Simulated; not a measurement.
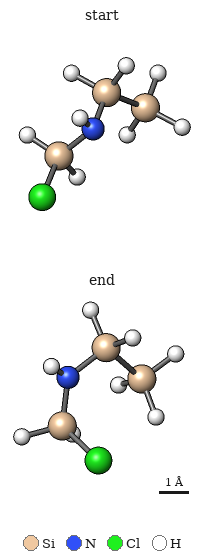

The structure of Si3NH8Cl (coarse preliminary run) before (top) and after (bottom) a relaxation, at one scale.

A ball-and-stick model, seen from a free direction.

The start comes from a force field.

Computed with RKS PBE-D4/def2-SVP.

The input:
```yaml
crystal:
  periodic: [false, false, false]
  atoms:
    - {symbol: Si, position_ang: [0.220200, 2.026600, -0.833300]}
    - {symbol: Si, position_ang: [0.301200, -0.248800, -1.033600]}
    - {symbol: N, position_ang: [-0.787900, -1.165800, -0.094600]}
    - {symbol: Si, position_ang: [-0.219900, -1.139400, 1.542900]}
    - {symbol: Cl, position_ang: [-1.554000, -2.375800, 2.572300]}
    - {symbol: H, position_ang: [0.542900, 2.494200, 0.536900]}
    - {symbol: H, position_ang: [1.142800, 2.725900, -1.788700]}
    - {symbol: H, position_ang: [-1.168900, 2.569500, -1.135900]}
    - {symbol: H, position_ang: [1.690200, -0.710300, -0.743400]}
    - {symbol: H, position_ang: [-0.013400, -0.629700, -2.403000]}
    - {symbol: H, position_ang: [-0.767200, -2.129700, -0.381100]}
    - {symbol: H, position_ang: [-0.386600, 0.228700, 2.108200]}
    - {symbol: H, position_ang: [1.020900, -1.680200, 1.668200]}
basis:
  gaussian: {orbitals: def2-SVP}
hamiltonian: {xc: pbe, dispersion: d4}
relax: {f_tol: 0.03, max_steps: 200}
```

Describe what moved and what it gained.

After 20 accepted moves (21 points after the start) the energy has fallen by 86.2 kJ/mol. Largest force component: 3.8 eV/Å at the start, 0.015 eV/Å at the end. The line search rejected the trial step at point 6 of the run, counted from 0. The largest move after the best rigid fit is that of Cl5, 1.98 Å. By element the largest moves are Cl 1.98 Å, H 1.46 Å, N 1.17 Å, Si 0.35 Å. Some distances before and after: Si2–Si4 2.775 → 3.142 Å, Si4–H13 1.359 → 1.499 Å, Si1–Si2 2.286 → 2.356 Å, Si2–N3 1.706 → 1.769 Å. Bond angles that change, for instance: Si2–N3–Si4 107.6° → 127.4°, N3–Si4–Cl5 104.3° → 113.5°, Si4–N3–H11 106.1° → 115.0°.

Timing: the run behind this (13 atoms in its input) needed 41 s (wall time) on 4 threads (processor not recorded). The program was a development build.
